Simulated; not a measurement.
# Sr on Pd(100): change of the work function, part 2 of 5

Aim: the work function of Pd(100) at several coverages of Sr (top site), and the dipole that each adsorbate carries.

Plane-wave DFT, PBE, built-in PAW.

So far, work function, upper face (eV): step 2 (the clean slab) 5.10.

**3. Adsorbate added, k-mesh 4×4×1, coverage 0.111 ML**

System of this step: Sr/Pd(100). The cell holds 37 atoms: 36 Pd and 1 Sr. Cell: a = 8.252 Å, b = 8.252 Å, c = 27.439 Å, α = 90.0°, β = 90.0°, γ = 90.0°. Vacuum lies along c.

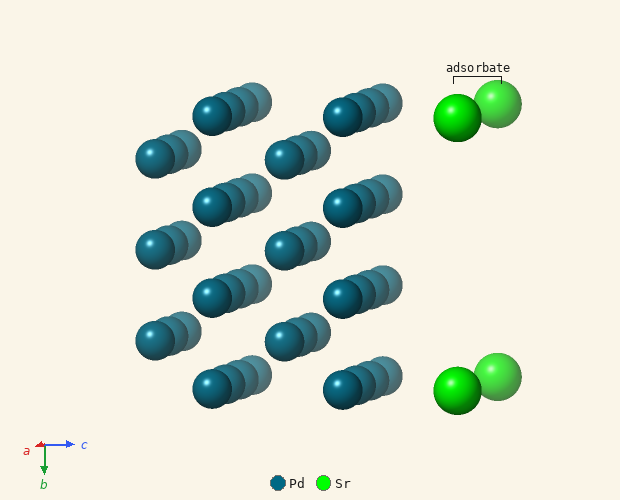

The cell of this step (palladium blue, strontium green). Some periodic images of atoms are drawn too.

The clean slab as it ended is repeated in the plane and the adsorbate is set on one face; the cell's size fixes the coverage, and the k-mesh shrinks with it to keep the sampling density about even. Adsorbate and upper layers relax, since the dipole depends on the height.

File input.yaml:

```yaml
crystal:
  lattice:
    - [8.2519361364, 0.0, 0.0]
    - [0.0, 8.2519361364, 0.0]
    - [0.0, 0.0, 27.4392539683]
  atoms:
    - { symbol: Pd, position: [0.1666666667, 0.1666666667, 0.3279972557] }
    - { symbol: Pd, position: [0.0, 0.0, 0.398881107] }
    - { symbol: Pd, position: [0.1666666667, 0.1666666667, 0.4719501353] }
    - { symbol: Pd, position: [0.0, 0.0, 0.544193147] }
    - { symbol: Pd, position: [0.1666666667, 0.5, 0.3279972557] }
    - { symbol: Pd, position: [0.0, 0.3333333333, 0.398881107] }
    - { symbol: Pd, position: [0.1666666667, 0.5, 0.4719501353] }
    - { symbol: Pd, position: [0.0, 0.3333333333, 0.544193147] }
    - { symbol: Pd, position: [0.1666666667, 0.8333333333, 0.3279972557] }
    - { symbol: Pd, position: [0.0, 0.6666666667, 0.398881107] }
    - { symbol: Pd, position: [0.1666666667, 0.8333333333, 0.4719501353] }
    - { symbol: Pd, position: [0.0, 0.6666666667, 0.544193147] }
    - { symbol: Pd, position: [0.5, 0.1666666667, 0.3279972557] }
    - { symbol: Pd, position: [0.3333333333, 0.0, 0.398881107] }
    - { symbol: Pd, position: [0.5, 0.1666666667, 0.4719501353] }
    - { symbol: Pd, position: [0.3333333333, 0.0, 0.544193147] }
    - { symbol: Pd, position: [0.5, 0.5, 0.3279972557] }
    - { symbol: Pd, position: [0.3333333333, 0.3333333333, 0.398881107] }
    - { symbol: Pd, position: [0.5, 0.5, 0.4719501353] }
    - { symbol: Pd, position: [0.3333333333, 0.3333333333, 0.544193147] }
    - { symbol: Pd, position: [0.5, 0.8333333333, 0.3279972557] }
    - { symbol: Pd, position: [0.3333333333, 0.6666666667, 0.398881107] }
    - { symbol: Pd, position: [0.5, 0.8333333333, 0.4719501353] }
    - { symbol: Pd, position: [0.3333333333, 0.6666666667, 0.544193147] }
    - { symbol: Pd, position: [0.8333333333, 0.1666666667, 0.3279972557] }
    - { symbol: Pd, position: [0.6666666667, 0.0, 0.398881107] }
    - { symbol: Pd, position: [0.8333333333, 0.1666666667, 0.4719501353] }
    - { symbol: Pd, position: [0.6666666667, 0.0, 0.544193147] }
    - { symbol: Pd, position: [0.8333333333, 0.5, 0.3279972557] }
    - { symbol: Pd, position: [0.6666666667, 0.3333333333, 0.398881107] }
    - { symbol: Pd, position: [0.8333333333, 0.5, 0.4719501353] }
    - { symbol: Pd, position: [0.6666666667, 0.3333333333, 0.544193147] }
    - { symbol: Pd, position: [0.8333333333, 0.8333333333, 0.3279972557] }
    - { symbol: Pd, position: [0.6666666667, 0.6666666667, 0.398881107] }
    - { symbol: Pd, position: [0.8333333333, 0.8333333333, 0.4719501353] }
    - { symbol: Pd, position: [0.6666666667, 0.6666666667, 0.544193147] }
    - { symbol: Sr, position: [0.0, 0.0, 0.6720027443] }
kpoints:
  mp_grid: { grid: [4, 4, 1] }
hamiltonian:
  xc: pbe
scf:
  occupations: { method: fermi_dirac, width: 0.1 }
  convergence: { dr2_threshold: 1.0e-08 }
efield:
  axis: 3
  dipole_correction: true
  ramp_position: 0.97
  ramp_width: 0.06
relax:
  f_tol: 0.02
  max_steps: 60
  constraints:
    - { sites: [0, 1, 4, 5, 8, 9, 12, 13, 16, 17, 20, 21, 24, 25, 28, 29, 32, 33] }
output:
  bader: true
  write_potential: true
  write_density: true
  volumetric_format: npy
```

Command:

```console
$ dft run input.yaml --threads 4 --pin off --max-ram 12288MiB --backend cpu --events-out ev --progress --plain --runs-dir out
```

Numbers of over 12 decimals in the logs are rounded to 6 here.

What it wrote:

```text
[...]
Crystal: 37 atoms, lattice volume = 1868.461 Å³
Basis set: ecut = 420 eV, 36547 PW (Γ), exchange–correlation on 120×120×384 points (8 copies of the dense FFT grid, shifted against one another)
Bands: 395, of which v1, the nominal top of the filled ones, is band 329 counted from 1 (328 counted from 0)
Symmetry: 8 space group operations
[...]
k-points: 6 of 16
[...]
SCF iter   1: F=—  HF=-254555.760529 eV  |F-HF|=—  |Δ(HF+E_count)|=         —  Δρ=8.53e-3  dr2=1.22e1  ethr=1.77e-3  p=1.050 e·Å  D=1.02e-1 V/Å  ΔV_dip=-2.79 eV  dr2_dipole=4.51e-1  V_vac-E_F(+/−)=2.00/4.79 eV  ⟨swp⟩=7.7  Hψ=10495  notcnv=0  defer=91
[...]
SCF iter  13: F=-254555.257166 eV  HF=-254555.257166 eV  |F-HF|=1.31e-8  |Δ(HF+E_count)|=   5.21e-8  Δρ=4.69e-7  dr2=8.79e-9  ethr=1.52e-12  p=0.865 e·Å  D=8.38e-2 V/Å  ΔV_dip=-2.30 eV  dr2_dipole=2.26e-10  V_vac-E_F(+/−)=2.80/5.10 eV  ⟨swp⟩=7.8  Hψ=17077  notcnv=0
SCF 1 converged in 13 iterations: F = -254555.257166 eV  dr2 = 8.79e-9
[...]
relax step   1: F+E_penalty+E_count = -254555.25716574 eV  Δ(F+E_penalty+E_count) = +0.000e0 eV  max|allowed force component| = 1.548e0 eV/Å  Δτ_max = 0.0000 Å  (13 SCF iters, accepted)
[...]
SCF iter  11: F=-254555.573967 eV  HF=-254555.573967 eV  |F-HF|=6.55e-9  |Δ(HF+E_count)|=   2.34e-8  Δρ=4.21e-7  dr2=5.95e-9  ethr=1.52e-12  p=0.904 e·Å  D=8.76e-2 V/Å  ΔV_dip=-2.40 eV  dr2_dipole=1.60e-11  V_vac-E_F(+/−)=2.70/5.10 eV  ⟨swp⟩=9.3  Hψ=15722  notcnv=0
SCF 2 converged in 11 iterations: F = -254555.573967 eV  dr2 = 5.95e-9
relax step   2: F+E_penalty+E_count = -254555.57396709 eV  Δ(F+E_penalty+E_count) = -3.168e-1 eV  max|allowed force component| = 1.716e0 eV/Å  Δτ_max = 0.1948 Å  (11 SCF iters, accepted)
SCF iter   1: F=—  HF=-254555.923481 eV  |F-HF|=—  |Δ(HF+E_count)|=         —  Δρ=1.36e-3  dr2=9.09e-2  ethr=1.80e-4  p=0.904 e·Å  D=8.76e-2 V/Å  ΔV_dip=-2.40 eV  dr2_dipole=1.40e-3  V_vac-E_F(+/−)=2.70/5.10 eV  ⟨swp⟩=12.3  Hψ=8703  notcnv=0  defer=102
[...]
SCF iter  12: F=-254555.911775 eV  HF=-254555.911775 eV  |F-HF|=9.60e-10  |Δ(HF+E_count)|=   1.34e-8  Δρ=2.60e-7  dr2=3.37e-9  ethr=1.52e-12  p=0.948 e·Å  D=9.18e-2 V/Å  ΔV_dip=-2.52 eV  dr2_dipole=7.22e-11  V_vac-E_F(+/−)=2.58/5.10 eV  ⟨swp⟩=8.0  Hψ=13552  notcnv=0
SCF 3 converged in 12 iterations: F = -254555.911775 eV  dr2 = 3.37e-9
relax step   3: F+E_penalty+E_count = -254555.91177475 eV  Δ(F+E_penalty+E_count) = -3.378e-1 eV  max|allowed force component| = 1.819e0 eV/Å  Δτ_max = 0.1947 Å  (12 SCF iters, accepted)
[...]
relax step   4: F+E_penalty+E_count = -254556.30520391 eV  Δ(F+E_penalty+E_count) = -3.934e-1 eV  max|allowed force component| = 1.735e0 eV/Å  Δτ_max = 0.1969 Å  (12 SCF iters, accepted)
[...]
relax step   5: F+E_penalty+E_count = -254556.62485708 eV  Δ(F+E_penalty+E_count) = -3.197e-1 eV  max|allowed force component| = 1.227e0 eV/Å  Δτ_max = 0.1962 Å  (12 SCF iters, accepted)
[...]
relax step   6: F+E_penalty+E_count = -254556.79819242 eV  Δ(F+E_penalty+E_count) = -1.733e-1 eV  max|allowed force component| = 5.434e-1 eV/Å  Δτ_max = 0.1949 Å  (12 SCF iters, accepted)
[...]
relax step   7: F+E_penalty+E_count = -254556.90795733 eV  Δ(F+E_penalty+E_count) = -1.098e-1 eV  max|allowed force component| = 1.360e-1 eV/Å  Δτ_max = 0.1957 Å  (13 SCF iters, accepted)
[...]
relax step   8: F+E_penalty+E_count = -254556.91818793 eV  Δ(F+E_penalty+E_count) = -1.023e-2 eV  max|allowed force component| = 1.088e-1 eV/Å  Δτ_max = 0.0643 Å  (12 SCF iters, accepted)
[...]
relax step   9: F+E_penalty+E_count = -254556.91968601 eV  Δ(F+E_penalty+E_count) = -1.498e-3 eV  max|allowed force component| = 4.184e-2 eV/Å  Δτ_max = 0.0152 Å  (10 SCF iters, accepted)
SCF iter   1: F=—  HF=-254556.919071 eV  |F-HF|=—  |Δ(HF+E_count)|=         —  Δρ=8.69e-5  dr2=4.59e-4  ethr=8.04e-7  p=0.949 e·Å  D=9.19e-2 V/Å  ΔV_dip=-2.52 eV  dr2_dipole=1.39e-4  V_vac-E_F(+/−)=2.58/5.10 eV  ⟨swp⟩=5.0  Hψ=5208  notcnv=0  defer=47
[...]
SCF iter   8: F=-254556.919819 eV  HF=-254556.919819 eV  |F-HF|=9.92e-9  |Δ(HF+E_count)|=   2.14e-8  Δρ=3.02e-7  dr2=3.70e-9  ethr=1.52e-12  p=0.947 e·Å  D=9.17e-2 V/Å  ΔV_dip=-2.52 eV  dr2_dipole=1.01e-10  V_vac-E_F(+/−)=2.58/5.10 eV  ⟨swp⟩=9.0  Hψ=15613  notcnv=0
SCF 10 converged in 8 iterations: F = -254556.919819 eV  dr2 = 3.70e-9
relax step  10: F+E_penalty+E_count = -254556.91981878 eV  Δ(F+E_penalty+E_count) = -1.328e-4 eV  max|allowed force component| = 1.595e-3 eV/Å  Δτ_max = 0.0041 Å  (8 SCF iters, accepted)
NSCF: frozen V_eff on 6 k-points
[...]
WARN: The output density's exchange-correlation potential varies sharply where the density is thin. Do not read a vacuum level from v_tot or v_xc, or from such a field of the output density. On a cell that repeats whose density bears no net charge and no dipole along the vacuum's axis use v_es (v_loc + v_h of the components); under efield.dipole_correction with no amplitude use v_es + v_field, which holds any externa [...]
SCF converged after 8 iterations
Free energy (F): -254556.919819 eV
[...]
Internal energy: -254554.635598 eV  (E = F + TS)
E sigma→0 (E₀):  -254555.777708 eV
Entropy (-TS):   -2.284221 eV (-61.736 meV/atom)
Fermi energy:    3.139151 eV
Dipole field:    D = 0.091683 V/Å  (p = 0.946701 e·Å, saw-weighted, corrected)
Work function:   Φ+ = 2.5840 eV   Φ− = 5.0997 eV
[...]
--- Forces (eV/Å), atoms counted from 1 ---
  atom   1  Pd     0.00297425     0.00297425    -0.18319345
  atom   2  Pd     0.00000000     0.00000000     0.30024762
  atom   3  Pd     0.00023635     0.00023635    -0.00006655
  atom   4  Pd     0.00000000     0.00000000    -0.00073642
  atom   5  Pd    -0.01107483     0.00000000    -0.18370051
  atom   6  Pd     0.00000000     0.08203485     0.17632107
  atom   7  Pd     0.00019284     0.00000000     0.00037312
  atom   8  Pd     0.00000000    -0.00013266    -0.00030825
  atom   9  Pd     0.00297425    -0.00297425    -0.18319345
  atom  10  Pd     0.00000000    -0.08203485     0.17632107
  atom  11  Pd     0.00023635    -0.00023635    -0.00006655
  atom  12  Pd     0.00000000     0.00013266    -0.00030825
  atom  13  Pd     0.00000000    -0.01107483    -0.18370051
  atom  14  Pd     0.08203485     0.00000000     0.17632107
  atom  15  Pd     0.00000000     0.00019284     0.00037312
  atom  16  Pd    -0.00013266     0.00000000    -0.00030825
  atom  17  Pd     0.00000000     0.00000000    -0.16058522
  atom  18  Pd     0.08932675     0.08932675     0.15528916
  atom  19  Pd    -0.00000000     0.00000000    -0.00010906
  atom  20  Pd    -0.00044170    -0.00044170     0.00018412
  atom  21  Pd     0.00000000     0.01107483    -0.18370051
  atom  22  Pd     0.08932675    -0.08932675     0.15528916
  atom  23  Pd     0.00000000    -0.00019284     0.00037312
  atom  24  Pd    -0.00044170     0.00044170     0.00018412
  atom  25  Pd    -0.00297425     0.00297425    -0.18319345
  atom  26  Pd    -0.08203485     0.00000000     0.17632107
  atom  27  Pd    -0.00023635     0.00023635    -0.00006655
  atom  28  Pd     0.00013266     0.00000000    -0.00030825
  atom  29  Pd     0.01107483     0.00000000    -0.18370051
  atom  30  Pd    -0.08932675     0.08932675     0.15528916
  atom  31  Pd    -0.00019284     0.00000000     0.00037312
  atom  32  Pd     0.00044170    -0.00044170     0.00018412
  atom  33  Pd    -0.00297425    -0.00297425    -0.18319345
  atom  34  Pd    -0.08932675    -0.08932675     0.15528916
  atom  35  Pd    -0.00023635    -0.00023635    -0.00006655
  atom  36  Pd     0.00044170     0.00044170     0.00018412
  atom  37  Sr    -0.00000000     0.00000000     0.00159547
  max |Σ_I F_I| component: 7.18e-6 eV/Å
--- Band table (eV; the first three rows and the last of 6) ---
  k-point 0: bands = [... 325 lower, 2.9946, 2.9979, 3.0458, 3.0828, 3.0828, 3.0867, 3.0894, 3.0903, ... 62 higher]
  k-point 1: bands = [... 325 lower, 3.0237, 3.0459, 3.0492, 3.0594, 3.0700, 3.1058, 3.1705, 3.1746, ... 62 higher]
  k-point 2: bands = [... 325 lower, 3.0181, 3.0326, 3.0787, 3.0847, 3.1056, 3.1266, 3.1273, 3.1801, ... 62 higher]
  k-point 5: bands = [... 325 lower, 3.0986, 3.0986, 3.1227, 3.1461, 3.1562, 3.1562, 3.1588, 3.4889, ... 62 higher]
--- Relaxed structure (10 steps of the walk, 10 accepted, 0 SCFs on fresh bases) ---
  F+E_penalty+E_count = -254556.91981878 eV   max|allowed force component| = 1.595e-3 eV/Å
  atoms:
    - { symbol: Pd, position: [0.1666666667, 0.1666666667, 0.3279972557] }
    - { symbol: Pd, position: [0.0, 0.0, 0.398881107] }
    - { symbol: Pd, position: [0.170683, 0.170683, 0.471122] }
    - { symbol: Pd, position: [0, 0.0, 0.535318] }
    - { symbol: Pd, position: [0.1666666667, 0.5, 0.3279972557] }
    - { symbol: Pd, position: [0.0, 0.3333333333, 0.398881107] }
    - { symbol: Pd, position: [0.166183, 0.5, 0.473156] }
    - { symbol: Pd, position: [0, 0.331181, 0.546670] }
    - { symbol: Pd, position: [0.1666666667, 0.8333333333, 0.3279972557] }
    - { symbol: Pd, position: [0.0, 0.6666666667, 0.398881107] }
    - { symbol: Pd, position: [0.170683, 0.829317, 0.471122] }
    - { symbol: Pd, position: [0, 0.668819, 0.546670] }
    - { symbol: Pd, position: [0.5, 0.1666666667, 0.3279972557] }
    - { symbol: Pd, position: [0.3333333333, 0.0, 0.398881107] }
    - { symbol: Pd, position: [0.5, 0.166183, 0.473156] }
    - { symbol: Pd, position: [0.331181, 0, 0.546670] }
    - { symbol: Pd, position: [0.5, 0.5, 0.3279972557] }
    - { symbol: Pd, position: [0.3333333333, 0.3333333333, 0.398881107] }
    - { symbol: Pd, position: [0.5, 0.5, 0.473078] }
    - { symbol: Pd, position: [0.332720, 0.332720, 0.545966] }
    - { symbol: Pd, position: [0.5, 0.8333333333, 0.3279972557] }
    - { symbol: Pd, position: [0.3333333333, 0.6666666667, 0.398881107] }
    - { symbol: Pd, position: [0.5, 0.833817, 0.473156] }
    - { symbol: Pd, position: [0.332720, 0.667280, 0.545966] }
    - { symbol: Pd, position: [0.8333333333, 0.1666666667, 0.3279972557] }
    - { symbol: Pd, position: [0.6666666667, 0.0, 0.398881107] }
    - { symbol: Pd, position: [0.829317, 0.170683, 0.471122] }
    - { symbol: Pd, position: [0.668819, 0, 0.546670] }
    - { symbol: Pd, position: [0.8333333333, 0.5, 0.3279972557] }
    - { symbol: Pd, position: [0.6666666667, 0.3333333333, 0.398881107] }
    - { symbol: Pd, position: [0.833817, 0.5, 0.473156] }
    - { symbol: Pd, position: [0.667280, 0.332720, 0.545966] }
    - { symbol: Pd, position: [0.8333333333, 0.8333333333, 0.3279972557] }
    - { symbol: Pd, position: [0.6666666667, 0.6666666667, 0.398881107] }
    - { symbol: Pd, position: [0.829317, 0.829317, 0.471122] }
    - { symbol: Pd, position: [0.667280, 0.667280, 0.545966] }
    - { symbol: Sr, position: [0, 0.0, 0.627428] }
--- Bader charges: 37 sites ---
  site symbol  charge [e]  shift [e]
     0     Pd     -0.0265     0.0000
     1     Pd      0.0305     0.0000
     2     Pd      0.0113     0.0000
     3     Pd     -0.2958     0.0001
     4     Pd     -0.0270     0.0000
     5     Pd      0.0294     0.0000
     6     Pd      0.0175     0.0000
     7     Pd     -0.1928     0.0000
     8     Pd     -0.0265     0.0000
     9     Pd      0.0294     0.0000
    10     Pd      0.0113     0.0000
    11     Pd     -0.1928     0.0000
    12     Pd     -0.0270     0.0000
    13     Pd      0.0294     0.0000
    14     Pd      0.0175     0.0000
    15     Pd     -0.1928     0.0000
    16     Pd     -0.0270     0.0000
    17     Pd      0.0273     0.0000
    18     Pd      0.0201     0.0000
    19     Pd     -0.0830     0.0000
    20     Pd     -0.0270     0.0000
    21     Pd      0.0273     0.0000
    22     Pd      0.0175     0.0000
    23     Pd     -0.0830     0.0000
    24     Pd     -0.0265     0.0000
    25     Pd      0.0294     0.0000
    26     Pd      0.0113     0.0000
    27     Pd     -0.1928     0.0000
    28     Pd     -0.0270     0.0000
    29     Pd      0.0273     0.0000
    30     Pd      0.0175     0.0000
    31     Pd     -0.0830     0.0000
    32     Pd     -0.0265     0.0000
    33     Pd      0.0273     0.0000
    34     Pd      0.0113     0.0000
    35     Pd     -0.0830     0.0000
    36     Sr      1.2477     0.0000
  estimated error of the sums over rays = 3.1e-4 e
```

Elapsed: 22 min, on 4 threads of Intel Xeon Platinum 8375C at 2.90GHz (Ice Lake), shared host; peak memory 9.4 GiB.

Relaxation path:

| step | energy less that of the first step (eV) | largest force component (eV/Å) |
| --- | --- | --- |
| 1 | 0.0000 | 1.5484 |
| 2 | -0.3168 | 1.7164 |
| 3 | -0.6546 | 1.8191 |
| 4 | -1.0480 | 1.7347 |
| 5 | -1.3677 | 1.2271 |
| 6 | -1.5410 | 0.5434 |
| 7 | -1.6508 | 0.1360 |
| 8 | -1.6610 | 0.1088 |
| 9 | -1.6625 | 0.0418 |
| 10 | -1.6627 | 0.0016 |

The run keeps the 8 symmetry operations that it works with, so distortions that break them were not tested.

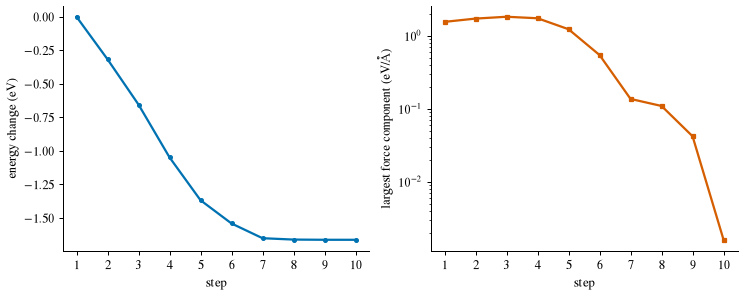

Energy and largest force along the relaxation.

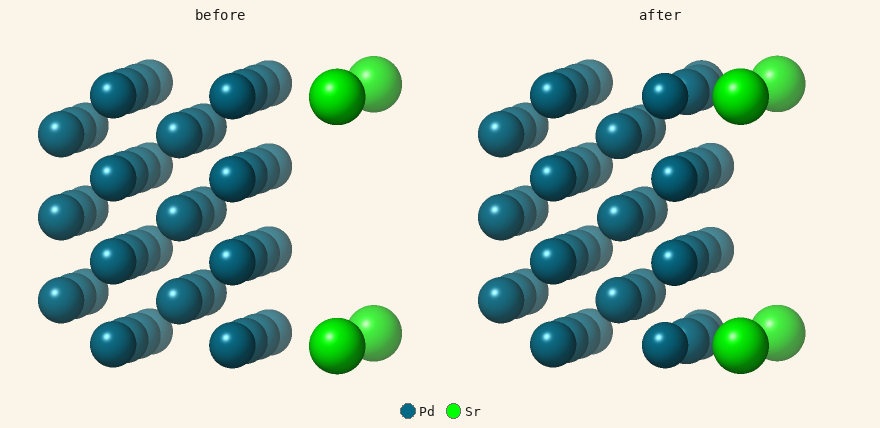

Before and after, at one scale.

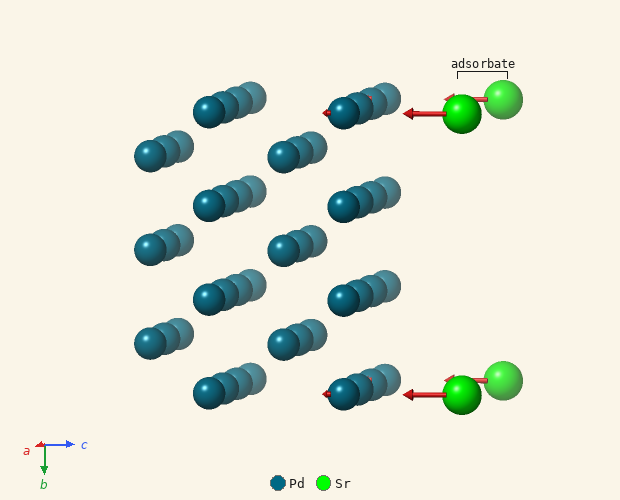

Displacements in the relaxation, scaled; the longest in the cell stands for 1.22 Å. Some periodic images of atoms are drawn too.

The atoms that moved most (Å):

| atom | dx | dy | dz | length |
| --- | --- | --- | --- | --- |
| Sr37 | 0.000 | 0.000 | -1.223 | 1.223 |
| Pd4 | 0.000 | 0.000 | -0.244 | 0.244 |
| Pd16 | -0.018 | 0.000 | 0.068 | 0.070 |
| Pd8 | 0.000 | -0.018 | 0.068 | 0.070 |
| Pd28 | 0.018 | 0.000 | 0.068 | 0.070 |
| Pd12 | 0.000 | 0.018 | 0.068 | 0.070 |
| Pd3 | 0.033 | 0.033 | -0.023 | 0.052 |
| Pd27 | -0.033 | 0.033 | -0.023 | 0.052 |

The relaxed structure:

```
Pd Sr
1.0
     8.25194    0.00000    0.00000
     0.00000    8.25194    0.00000
     0.00000    0.00000   27.43925
Pd Sr
36 1
Direct
  0.16667 0.16667 0.32800
  0.00000 0.00000 0.39888
  0.17068 0.17068 0.47112
  0.00000 0.00000 0.53532
  0.16667 0.50000 0.32800
  0.00000 0.33333 0.39888
  0.16618 0.50000 0.47316
  0.00000 0.33118 0.54667
  0.16667 0.83333 0.32800
  0.00000 0.66667 0.39888
  0.17068 0.82932 0.47112
  0.00000 0.66882 0.54667
  0.50000 0.16667 0.32800
  0.33333 0.00000 0.39888
  0.50000 0.16618 0.47316
  0.33118 0.00000 0.54667
  0.50000 0.50000 0.32800
  0.33333 0.33333 0.39888
  0.50000 0.50000 0.47308
  0.33272 0.33272 0.54597
  0.50000 0.83333 0.32800
  0.33333 0.66667 0.39888
  0.50000 0.83382 0.47316
  0.33272 0.66728 0.54597
  0.83333 0.16667 0.32800
  0.66667 0.00000 0.39888
  0.82932 0.17068 0.47112
  0.66882 0.00000 0.54667
  0.83333 0.50000 0.32800
  0.66667 0.33333 0.39888
  0.83382 0.50000 0.47316
  0.66728 0.33272 0.54597
  0.83333 0.83333 0.32800
  0.66667 0.66667 0.39888
  0.82932 0.82932 0.47112
  0.66728 0.66728 0.54597
  0.00000 0.00000 0.62743
```

Numbers from this step:

```
energy at zero smearing        : -254555.7777 eV
work function, upper face      : 2.584 eV
work function, lower face      : 5.100 eV
dipole along the normal        : 0.9467 e·Å
step between the vacuum levels : -2.516 eV
```

Running mean over 1.945 Å of the planar mean; the ramp of the sawtooth is left out. Electron's electrostatic potential energy less the Fermi level against z:

| z (Å) | electron's electrostatic potential energy less the Fermi level (eV) |
| --- | --- |
| 4 | 5.10 |
| 5 | 5.10 |
| 6 | 5.06 |
| 7 | 4.54 |
| 8 | -1.67 |
| 9 | -8.08 |
| 10 | -8.45 |
| 11 | -8.46 |
| 12 | -7.90 |
| 13 | -8.43 |
| 14 | -7.89 |
| 15 | -7.93 |
| 16 | -2.31 |
| 17 | 1.21 |
| 18 | 1.39 |
| 19 | 2.43 |
| 20 | 2.56 |
| 21 | 2.58 |
| 22 | 2.58 |
| 23 | 2.58 |
| 24 | 2.58 |

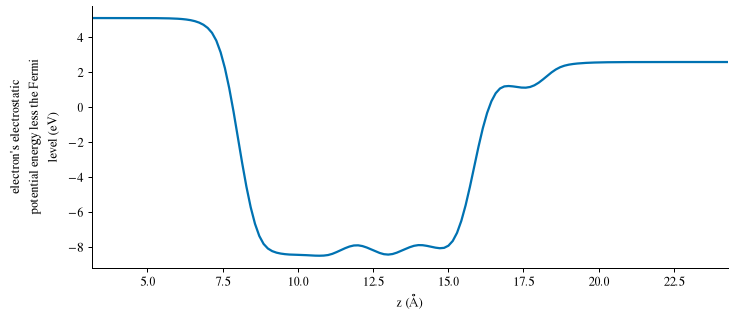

Electron's electrostatic potential energy less the Fermi level, plotted against z.

The relaxation took 10 steps and lowered the energy by 1.7 eV; the largest force on the free atoms ends at 0.0016 eV/Å.

The covered face has 2.58 eV, -2.52 eV against the clean one; the bare back face has moved by -0.00 eV, a measure of how thin the slab is.

[end of part 2 of 5]

[Logs are printed without paths, hosts, clocks, repeated set-up lines and the standing remarks that a program may print on its own settings, such as how far it seeks lower states.]

[Hosts, paths, dates, database ids (printed as entryN), source tags and the programs' standing remarks are cut or masked in the printed files.]

[Maps of the electrostatic potential energy from the program leave out the sawtooth potential of an applied field or a dipole correction, so their vacuum need not be flat; planar profiles and work functions include it.]
